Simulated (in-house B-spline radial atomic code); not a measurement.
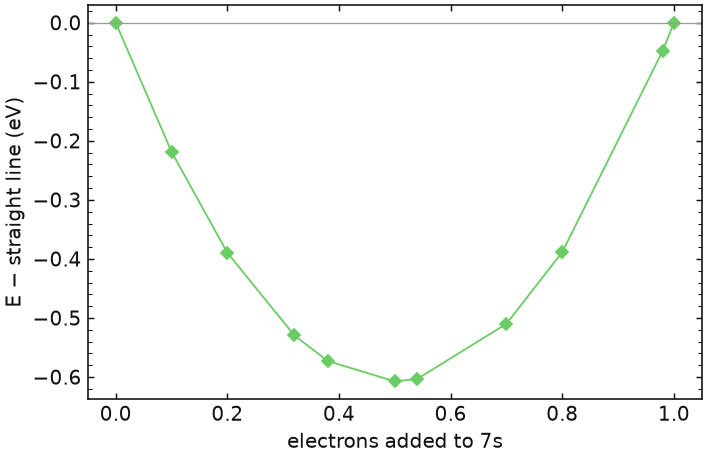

The occupation of the 7s shell is varied from Ac²⁺ ([Rn] 7s1 (high spin)) to Ac⁺ ([Rn] 7s2), with spherical fractional occupations. The plot shows the total energy less the straight line between the end points. The values are computed.

Was this Hartree-Fock or a semilocal functional, and how does the plot tell?

Answer. It was a semilocal functional (LDA, GGA or meta-GGA): scalar-relativistic (spin-free one-electron X2C) PBEsol, spin-polarised, spherical fractional occupations, Fermi nucleus, basis-set limit, computed with an in-house B-spline radial code. The curve is convex (below the straight line), with the largest deviation among the points computed, −0.61 eV, at 0.5. The end points differ by 11.7 eV, the energy to take the electron out. Convexity is the delocalisation error: fractional charges are too low in energy. For an s shell Hartree-Fock would as a rule bend the other way.

Timing: 11 timed runs behind this needed 0.23 to 0.39 s of wall time each (median 0.25 s), on one thread (processor not recorded).
